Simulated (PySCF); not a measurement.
## SiHSCl3: NMR shielding calculation

System: SiHSCl3 (Cl3Si(SH)), SMILES S[Si](Cl)(Cl)Cl.
Method: GIAO WP04/pcSseg-2 NMR shielding, non-relativistic, IEF-PCM chloroform (PySCF 2.14.0).

The geometry comes from this level: PBE0-D3(BJ)/def2-TZVP. Figures and captions count atoms from 1; the log counts them from 0 in places.

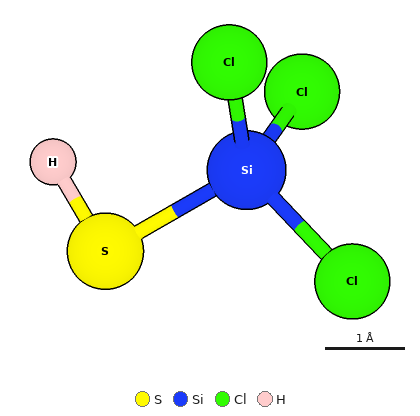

Fig. 1: The structure (ball-and-stick view, seen at a tilt).

### Summary

- outcome: converged
- total energy: −2088.763766 hartree
- HOMO: −9.16 eV
- LUMO: −2.79 eV
- dipole moment: 1.53 D
- isotropic shielding, S: 556.9 ppm
- isotropic shielding, Si: 307.7 ppm
- isotropic shielding, Cl: 748.9 to 790.2 ppm
- isotropic shielding, H: 29.9 ppm
- hardware: 1 CPU thread, shared host
- wall time: 33 s
- peak memory: 0.92 GiB

### Input
```
{"job": {"kind": "nmr", "xc": "WP04", "basis": "pcSseg-2", "pop": false, "solvent": "chloroform"}, "charge": 0, "multiplicity": 1}
S      1.342632     0.029580    -1.139989
Si    -0.394475    -0.128505     0.037715
Cl    -1.074258     1.685682     0.651938
Cl    -1.788513    -1.016685    -1.136540
Cl    -0.095019    -1.250377     1.706428
H      2.032039     0.646966    -0.163051
```

The first line tells a small driver script what to run in PySCF; the rest is the geometry in Å.

Launched with:
```bash
OMP_NUM_THREADS=1 python <driver script> task.json out
```

### Output
```
coarse grid: 8744 points
cycle   1  E = -2088.6487020198  dE =  5.601e-01  |g| = 7.102e-01  |ddm| = 2.304e+00
cycle   2  E = -2088.5907947420  dE =  5.791e-02  |g| = 8.740e-01  |ddm| = 1.316e+00
cycle   3  E = -2088.7426643859  dE = -1.519e-01  |g| = 1.631e-01  |ddm| = 7.903e-01
cycle   4  E = -2088.7490217330  dE = -6.357e-03  |g| = 1.857e-02  |ddm| = 1.499e-01
cycle   5  E = -2088.7491074865  dE = -8.575e-05  |g| = 4.498e-03  |ddm| = 1.793e-02
cycle   6  E = -2088.7491109716  dE = -3.485e-06  |g| = 1.030e-03  |ddm| = 3.296e-03
final grid: 64288 points
cycle   7  E = -2088.7637649692  dE = -4.102e-05  |g| = 3.758e-03  |ddm| = 1.613e-02
cycle   8  E = -2088.7637646967  dE =  2.725e-07  |g| = 2.809e-03  |ddm| = 4.202e-03
cycle   9  E = -2088.7637659699  dE = -1.273e-06  |g| = 1.213e-03  |ddm| = 3.224e-03
cycle  10  E = -2088.7637663075  dE = -3.376e-07  |g| = 2.265e-04  |ddm| = 1.125e-03
cycle  11  E = -2088.7637663195  dE = -1.205e-08  |g| = 2.953e-05  |ddm| = 1.899e-04
cycle  12  E = -2088.7637663197  dE = -1.473e-10  |g| = 1.398e-05  |ddm| = 3.717e-05
```

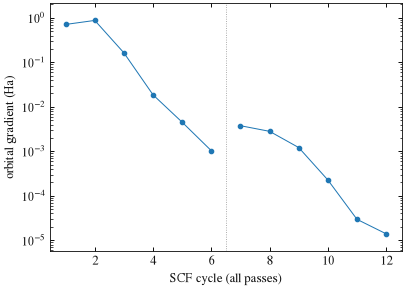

Fig. 2: Convergence of the self-consistent field: orbital gradient against the SCF cycle. The dotted line marks the change from a coarse to the final integration grid. The first 6 cycles use a coarse grid, the final grid takes over at cycle 7, and the field converges after 12 cycles in all.

```
converged SCF energy = -2088.7637663197

GIAO shielding tensors (ppm)
atom      isotropic    diamagn.    paramagn.     s11        s22        s33       span
  0 S      556.932    1060.136    -503.204    402.093    544.171    724.533    322.440
  1 Si     307.693     876.613    -568.919    272.834    318.749    331.496     58.662
  2 Cl     749.731    1152.280    -402.548    622.999    655.276    970.919    347.921
  3 Cl     790.153    1151.766    -361.613    672.334    708.039    990.088    317.754
  4 Cl     748.942    1152.237    -403.296    621.807    654.357    970.660    348.853
  5 H       29.871      30.067      -0.196     22.884     27.523     39.207     16.323
```

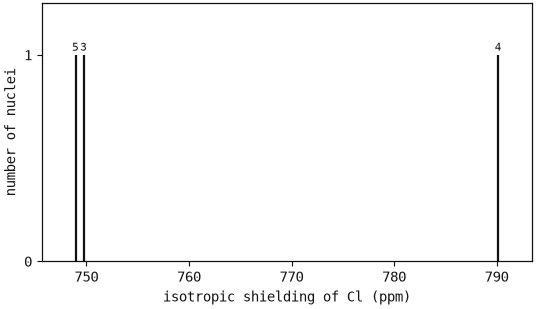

Fig. 3: Isotropic shieldings of the chlorine nuclei in this fixed geometry, labelled by atom number; shielding grows to the right, so chemical shift grows to the left. The least shielded is Cl5 (748.9 ppm), the most shielded Cl4 (790.2 ppm).

Hardware: one thread of Arm Neoverse N1. The machine was shared with other jobs.
